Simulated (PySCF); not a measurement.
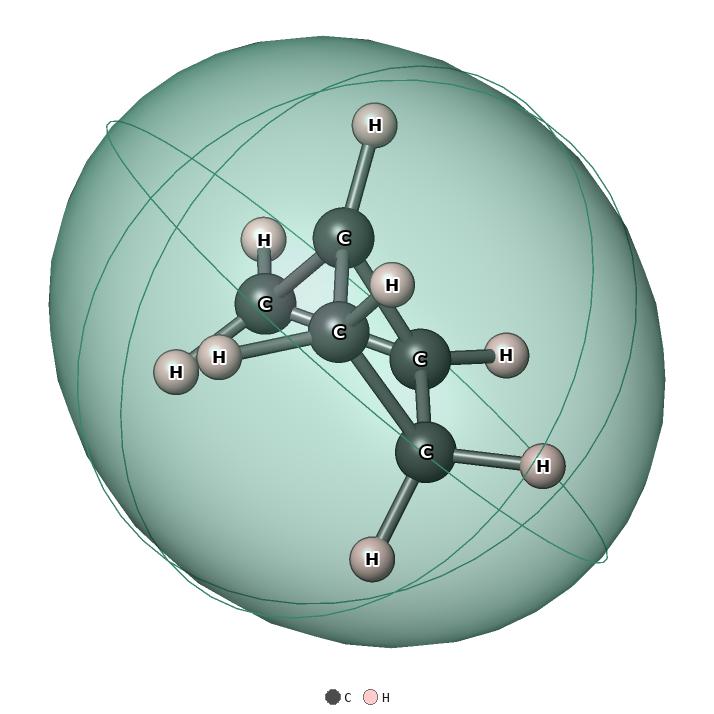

The ellipsoid shows the static dipole polarisability: its half-axes are proportional to the principal values. Geometry: a frame of a GFN2-xTB molecular-dynamics simulation, not a minimum. Level of theory: PBE0/def2-SVPD (PySCF 2.14.0).

How large and how anisotropic is the polarisability?

Answer. Principal values 49.6, 54.7, 58.9 bohr³; mean 54.4 bohr³ (8.07 Å³); anisotropy 8.1 bohr³, so the longest axis is 1.19 times the shortest.

Cost: the TDDFT PBE0/def2-SVPD run behind this (13 atoms in its input) needed 35 s on one thread (processor not recorded).
